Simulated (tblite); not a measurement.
# Run report: C3H10N2Si3, geometry relaxation (part 1 of 3)

- system: C3H10N2Si3
- method: GFN2-xTB geometry optimisation, gas phase (tblite 0.8.0)

It belongs to a series of runs on one base structure; here: terminal C group replaced by H.

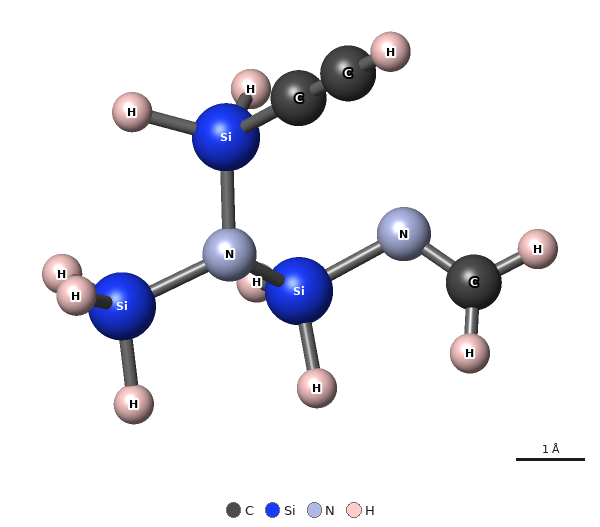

Fig. 1: The starting structure (ball-and-stick view, seen at a tilt).

The input:
```
{"job": {"kind": "relax", "xc": "GFN2-xTB", "basis": "xTB"}, "charge": 0, "multiplicity": 1}
C     -1.804700     2.942400     1.134500
C     -1.671700     1.980100     0.415300
Si    -1.429400     0.530800    -0.653500
N     -0.430500    -0.700400     0.107400
Si    -1.172500    -2.322100     0.121100
Si     1.253800    -0.689100    -0.430700
N      1.946400     0.952000    -0.519600
C      2.893000     1.209400     0.323900
H     -1.938600     3.776300     1.769800
H     -0.888500     1.005000    -1.928200
H     -2.746700    -0.081100    -0.948800
H     -0.236500    -3.264000     0.777500
H     -2.406000    -2.368100     0.934100
H     -1.456500    -2.838400    -1.245900
H      1.443900    -1.329100    -1.734700
H      2.057700    -1.478400     0.535700
H      3.254400     0.483400     1.044600
H      3.323600     2.197700     0.285700
```

The first line tells a small driver script what to run in tblite; the rest is the geometry in Å.

Launched with:
```bash
OMP_NUM_THREADS=1 python <driver script> task.json out
```

The program's output:
```
step      E/eV     max force
  0    -612.54482    2.858
  1    -612.59926    2.906
  2    -612.67630    1.995
  3    -612.69685    2.022
  4    -612.74576    0.584
  5    -612.78429    0.558
  6    -612.81635    0.759
  7    -612.84825    0.441
  8    -612.86994    0.403
  9    -612.88776    0.314
 10    -612.90059    0.322
 11    -612.91292    0.308
 12    -612.92636    0.278
 13    -612.94281    0.268
 14    -612.95745    0.220
 15    -612.96672    0.191
 16    -612.97294    0.193
 17    -612.97907    0.196
 18    -612.98474    0.205
 19    -612.98940    0.148
 20    -612.99372    0.142
 21    -612.99848    0.136
 22    -613.00311    0.132
 23    -613.00648    0.108
 24    -613.00866    0.097
 25    -613.01057    0.125
 26    -613.01301    0.123
 27    -613.01605    0.129
 28    -613.01900    0.114
 29    -613.02143    0.105
 30    -613.02376    0.116
 31    -613.02641    0.114
 32    -613.02945    0.153
 33    -613.03284    0.158
 34    -613.03657    0.177
 35    -613.04066    0.167
 36    -613.04497    0.149
 37    -613.04890    0.169
 38    -613.05200    0.163
 39    -613.05448    0.118
 40    -613.05667    0.089
 41    -613.05871    0.098
 42    -613.06066    0.121
 43    -613.06252    0.137
 44    -613.06408    0.093
 45    -613.06517    0.115
 46    -613.06623    0.075
 47    -613.06731    0.061
 48    -613.06821    0.061
 49    -613.06902    0.053
 50    -613.06969    0.056
 51    -613.07032    0.067
 52    -613.07119    0.082
 53    -613.07234    0.085
 54    -613.07354    0.077
 55    -613.07456    0.092
 56    -613.07539    0.084
 57    -613.07617    0.061
 58    -613.07684    0.050
 59    -613.07723    0.043
 60    -613.07748    0.045
 61    -613.07784    0.057
 62    -613.07845    0.070
 63    -613.07931    0.085
 64    -613.08008    0.084
 65    -613.08053    0.042
 66    -613.08078    0.049
 67    -613.08105    0.044
 68    -613.08160    0.042
 69    -613.08216    0.059
 70    -613.08273    0.062
 71    -613.08325    0.046
 72    -613.08379    0.053
 73    -613.08431    0.050
 74    -613.08488    0.078
 75    -613.08563    0.090
 76    -613.08655    0.076
 77    -613.08738    0.072
 78    -613.08762    0.107
 79    -613.08826    0.061
 80    -613.08848    0.055
 81    -613.08902    0.045
 82    -613.08936    0.052
 83    -613.08978    0.064
 84    -613.09005    0.064
 85    -613.09034    0.044
 86    -613.09055    0.040
 87    -613.09071    0.036
 88    -613.09081    0.031
 89    -613.09094    0.034
 90    -613.09110    0.028
 91    -613.09130    0.056
 92    -613.09145    0.034
 93    -613.09157    0.061
 94    -613.09168    0.024
 95    -613.09187    0.043
 96    -613.09201    0.055
 97    -613.09216    0.057
 98    -613.09227    0.030
 99    -613.09234    0.020
100    -613.09242    0.021
101    -613.09250    0.028
102    -613.09258    0.026
103    -613.09264    0.017
104    -613.09268    0.018
105    -613.09271    0.016
106    -613.09275    0.020
107    -613.09284    0.027
108    -613.09298    0.032
109    -613.09310    0.027
110    -613.09319    0.026
111    -613.09330    0.035
112    -613.09351    0.042
113    -613.09382    0.039
114    -613.09406    0.023
115    -613.09417    0.021
116    -613.09423    0.021
117    -613.09430    0.020
118    -613.09442    0.025
119    -613.09462    0.040
120    -613.09489    0.033
121    -613.09510    0.037
122    -613.09521    0.020
123    -613.09527    0.020
124    -613.09533    0.019
125    -613.09540    0.018
126    -613.09553    0.029
127    -613.09572    0.035
128    -613.09595    0.043
129    -613.09615    0.042
130    -613.09630    0.039
131    -613.09642    0.034
132    -613.09665    0.034
133    -613.09694    0.072
134    -613.09726    0.072
135    -613.09760    0.071
136    -613.09794    0.041
137    -613.09820    0.036
138    -613.09842    0.082
139    -613.09865    0.096
140    -613.09906    0.043
141    -613.09975    0.070
142    -613.10047    0.069
143    -613.10135    0.095
144    -613.10215    0.086
145    -613.10309    0.068
146    -613.10441    0.105
147    -613.10532    0.093
148    -613.10655    0.113
149    -613.10738    0.094
150    -613.10816    0.075
151    -613.10924    0.091
152    -613.11050    0.074
153    -613.11133    0.150
154    -613.11170    0.149
155    -613.11226    0.076
156    -613.11268    0.064
157    -613.11304    0.096
158    -613.11333    0.045
159    -613.11350    0.038
160    -613.11375    0.033
161    -613.11396    0.050
162    -613.11410    0.045
163    -613.11422    0.055
164    -613.11435    0.045
165    -613.11452    0.048
166    -613.11470    0.047
167    -613.11491    0.039
168    -613.11508    0.035
169    -613.11520    0.026
170    -613.11527    0.018
171    -613.11531    0.015
172    -613.11534    0.013
173    -613.11538    0.018
174    -613.11545    0.024
175    -613.11552    0.018
176    -613.11558    0.020
177    -613.11563    0.021
178    -613.11568    0.015
179    -613.11572    0.014
180    -613.11575    0.012
181    -613.11578    0.012
182    -613.11581    0.009
```

Trajectory as extended XYZ (Å, eV, eV/Å), 27 of the 183 frames kept, from step=0 to step=182:
```
18
Properties=species:S:1:pos:R:3:forces:R:3 step=0 energy=-612.54482
C    -1.8047    2.9424    1.1345    0.0390  -0.4370  -0.2690
C    -1.6717    1.9801    0.4153   -0.0570   1.1190   1.0550
Si   -1.4294    0.5308   -0.6535   -0.2920  -0.5600  -0.6510
N    -0.4305   -0.7004    0.1074    0.1090  -0.6890  -0.7830
Si   -1.1725   -2.3221    0.1211    0.3250  -0.0980   0.2800
Si    1.2538   -0.6891   -0.4307    0.1030   0.2480   0.3310
N     1.9464    0.9520   -0.5196    1.4040  -0.6730   2.0260
C     2.8930    1.2094    0.3239   -2.0670  -0.2360  -1.9600
H    -1.9386    3.7763    1.7698    0.0190  -0.1030  -0.1270
H    -0.8885    1.0050   -1.9282    0.1060   0.0050  -0.0360
H    -2.7467   -0.0811   -0.9488    0.1160   0.1020   0.1420
H    -0.2365   -3.2640    0.7775   -0.0710   0.3040  -0.1760
H    -2.4060   -2.3681    0.9341    0.2160   0.3040  -0.2110
H    -1.4565   -2.8384   -1.2459    0.0780   0.2160   0.3170
H     1.4439   -1.3291   -1.7347   -0.0570   0.1900  -0.0930
H     2.0577   -1.4784    0.5357   -0.3040   0.0920  -0.0350
H     3.2544    0.4834    1.0446    0.1690   0.1520   0.0840
H     3.3236    2.1977    0.2857    0.1650   0.0640   0.1060
18
Properties=species:S:1:pos:R:3:forces:R:3 step=7 energy=-612.84825
C    -1.8074    2.9439    1.1512    0.0490  -0.1500  -0.0570
C    -1.6438    1.9689    0.4628    0.0340   0.0630   0.1370
Si   -1.4494    0.5260   -0.6902   -0.0730   0.1190  -0.0730
N    -0.4456   -0.7616   -0.0533   -0.0220   0.1320   0.0590
Si   -1.1445   -2.3420    0.1402   -0.0320  -0.0290  -0.0050
Si    1.2497   -0.7449   -0.4114    0.0920   0.1440  -0.0220
N     1.9116    0.8628   -0.4339   -0.3000   0.0740  -0.1870
C     2.8544    1.2072    0.3012    0.2830   0.0790   0.3290
H    -1.9399    3.7900    1.7694    0.0140  -0.1050  -0.0780
H    -0.8640    1.0094   -1.9419   -0.0120   0.0560  -0.0080
H    -2.7678   -0.0775   -0.9247   -0.0300   0.0800   0.0490
H    -0.1997   -3.2404    0.7758    0.1720  -0.0340   0.1090
H    -2.3762   -2.2899    0.9075   -0.1100   0.1710   0.1510
H    -1.4452   -2.8116   -1.1997   -0.0820  -0.2520  -0.2790
H     1.4434   -1.2728   -1.7514    0.1550  -0.0230  -0.2480
H     2.0082   -1.5011    0.5719   -0.0610  -0.3100   0.2390
H     3.2966    0.5461    1.0491    0.1610  -0.0640   0.1230
H     3.3108    2.1938    0.2658   -0.2390   0.0470  -0.2370
18
Properties=species:S:1:pos:R:3:forces:R:3 step=14 energy=-612.95745
C    -1.7861    2.9110    1.1626    0.0390  -0.0970  -0.0590
C    -1.6023    1.9269    0.4934    0.0120   0.0940   0.0160
Si   -1.4471    0.5267   -0.7184    0.0750   0.0910   0.0750
N    -0.4422   -0.7813   -0.1203   -0.1210  -0.0060  -0.1410
Si   -1.1520   -2.3565    0.1096   -0.0860   0.0450   0.0160
Si    1.2693   -0.7788   -0.4111   -0.0980  -0.1400  -0.0250
N     1.8870    0.8292   -0.3509   -0.1490  -0.0190  -0.1500
C     2.8507    1.2204    0.3333    0.0740   0.0750  -0.0540
H    -1.9348    3.7682    1.7596    0.0320  -0.0970  -0.0040
H    -0.8710    1.0568   -1.9604   -0.0670  -0.0280   0.0490
H    -2.8010   -0.0188   -0.8932    0.0430   0.0170  -0.0390
H    -0.1631   -3.1893    0.7930   -0.0840  -0.0190  -0.0150
H    -2.3510   -2.1683    0.9355    0.0910  -0.0430  -0.1010
H    -1.4680   -2.9239   -1.2160   -0.0100  -0.0190   0.1850
H     1.5390   -1.2217   -1.7885    0.0960   0.0250   0.1210
H     1.8829   -1.6206    0.6182    0.0100  -0.1140  -0.0360
H     3.3747    0.5924    1.0644    0.0630   0.1920  -0.0410
H     3.2062    2.2341    0.1775    0.0800   0.0420   0.2010
18
Properties=species:S:1:pos:R:3:forces:R:3 step=21 energy=-612.99848
C    -1.7618    2.8927    1.1710    0.0220  -0.0210   0.0110
C    -1.5653    1.9192    0.4937    0.0120   0.0640   0.0400
Si   -1.4397    0.5395   -0.7305    0.0960  -0.0340  -0.0140
N    -0.4503   -0.7963   -0.1865    0.0370  -0.0880  -0.0440
Si   -1.1722   -2.3554    0.1020   -0.0630  -0.0170   0.0370
Si    1.2753   -0.7998   -0.4005    0.0230  -0.0880  -0.0780
N     1.8741    0.8188   -0.3352   -0.0110  -0.0270   0.0710
C     2.8411    1.2534    0.3196    0.0380   0.0680   0.0650
H    -1.9189    3.7357    1.7792    0.0240   0.0280   0.0720
H    -0.8977    1.0819   -1.9705    0.0520   0.0340  -0.1100
H    -2.7956    0.0212   -0.9003   -0.1150  -0.0640  -0.0360
H    -0.1930   -3.1813    0.8044   -0.0450  -0.0250   0.0320
H    -2.3527   -2.1325    0.9386    0.0140  -0.0250  -0.0720
H    -1.5017   -3.0136   -1.1735   -0.0240   0.0680   0.0890
H     1.6404   -1.2091   -1.7660   -0.0010  -0.0100   0.0650
H     1.8206   -1.7248    0.6034    0.0210   0.0890  -0.0550
H     3.4274    0.6734    1.0392   -0.0140  -0.0590  -0.0180
H     3.1613    2.2833    0.2003   -0.0660   0.1060  -0.0550
18
Properties=species:S:1:pos:R:3:forces:R:3 step=28 energy=-613.01900
C    -1.7289    2.8733    1.1919    0.0240  -0.0230   0.0010
C    -1.5338    1.9202    0.4852    0.0190  -0.0300  -0.0030
Si   -1.4204    0.5448   -0.7533   -0.0040  -0.0580  -0.0850
N    -0.4482   -0.8249   -0.2558    0.0790   0.0290   0.0690
Si   -1.1892   -2.3573    0.1170   -0.0070   0.0010  -0.0360
Si    1.2854   -0.8155   -0.4137    0.0850  -0.0370   0.0430
N     1.8568    0.8098   -0.2861   -0.0720  -0.0070  -0.0580
C     2.8283    1.2885    0.3305   -0.0830  -0.0190  -0.0280
H    -1.8845    3.7028    1.8205    0.0310   0.0000   0.0440
H    -0.8942    1.0969   -2.0032    0.0390  -0.0060   0.0030
H    -2.7869    0.0317   -0.9202   -0.0010  -0.0040  -0.0080
H    -0.2397   -3.1957    0.8433    0.0070   0.0220   0.0410
H    -2.3788   -2.1158    0.9216   -0.0720   0.0560   0.0680
H    -1.5505   -3.0416   -1.1252   -0.0200  -0.0230  -0.0870
H     1.7135   -1.2193   -1.7600   -0.0350   0.0320   0.0130
H     1.8176   -1.7510    0.5862    0.0060   0.0570  -0.0150
H     3.4678    0.7190    1.0136    0.0240   0.0660  -0.0230
H     3.0770    2.3405    0.1959   -0.0200  -0.0540   0.0600
18
Properties=species:S:1:pos:R:3:forces:R:3 step=35 energy=-613.04066
C    -1.6598    2.8138    1.2148    0.0250  -0.0300  -0.0010
C    -1.4888    1.8940    0.4589    0.0330  -0.0600  -0.0020
Si   -1.3785    0.5281   -0.7961   -0.0660   0.0050  -0.0440
N    -0.4282   -0.8547   -0.2726   -0.0480   0.0650  -0.0320
Si   -1.2327   -2.3502    0.1240    0.0560   0.0090   0.0010
Si    1.3069   -0.8464   -0.4206   -0.0050   0.0660   0.1130
N     1.7960    0.8029   -0.2612    0.0880   0.0200   0.0070
C     2.7634    1.3228    0.3273    0.0050   0.0650  -0.0280
H    -1.7963    3.6162    1.8842    0.0300  -0.0330  -0.0080
H    -0.8433    1.0949   -2.0424    0.0030  -0.0910   0.0970
H    -2.7597    0.0313   -0.9612    0.1320   0.0350  -0.0290
H    -0.3189   -3.1751    0.9119    0.0190  -0.0030  -0.0300
H    -2.4225   -2.0564    0.9162   -0.0490   0.0590   0.0230
H    -1.6140   -3.0506   -1.1090    0.0340   0.0010   0.0050
H     1.7630   -1.2152   -1.7656   -0.0450  -0.0160   0.0000
H     1.8669   -1.7430    0.5946   -0.0310  -0.0400  -0.0220
H     3.5003    0.8027    0.9494   -0.0900  -0.1380  -0.0260
H     2.9376    2.3914    0.2358   -0.0900   0.0880  -0.0250
18
Properties=species:S:1:pos:R:3:forces:R:3 step=42 energy=-613.06066
C    -1.5867    2.7455    1.2358    0.0250  -0.0130   0.0170
C    -1.4360    1.8485    0.4495   -0.0060   0.0250   0.0240
Si   -1.3464    0.5133   -0.8307   -0.0130   0.0070  -0.0090
N    -0.4174   -0.8676   -0.2865   -0.0700  -0.0280   0.0670
Si   -1.2605   -2.3288    0.1388    0.0110  -0.0460   0.0280
Si    1.3158   -0.8521   -0.4016   -0.0520   0.0520  -0.0250
N     1.7499    0.8120   -0.2579    0.0100   0.0450   0.0280
C     2.7062    1.3668    0.3157   -0.0220   0.0170   0.0320
H    -1.7016    3.5257    1.9332    0.0210  -0.0010   0.0150
H    -0.7739    1.0558   -2.0591    0.0350   0.0080  -0.0460
H    -2.7201    0.0299   -1.0220    0.0010   0.0140  -0.0470
H    -0.3664   -3.1547    0.9500   -0.0110   0.0070  -0.0270
H    -2.4570   -1.9731    0.9075    0.0550  -0.0110  -0.0300
H    -1.6384   -3.0448   -1.0894    0.0210   0.0080   0.0550
H     1.7575   -1.2103   -1.7481    0.0340  -0.0640  -0.0970
H     1.8861   -1.7517    0.5999   -0.0240  -0.0350   0.0360
H     3.4840    0.8406    0.8834   -0.0480   0.0700  -0.0160
H     2.7962    2.4513    0.2697    0.0320  -0.0550  -0.0070
```

Cost: the GFN2-xTB geometry optimisation behind this (18 atoms in its input) took 3.1 s of wall time on one thread of Arm Neoverse N1, with a peak memory of 0.18 GiB. The host was shared with other jobs.
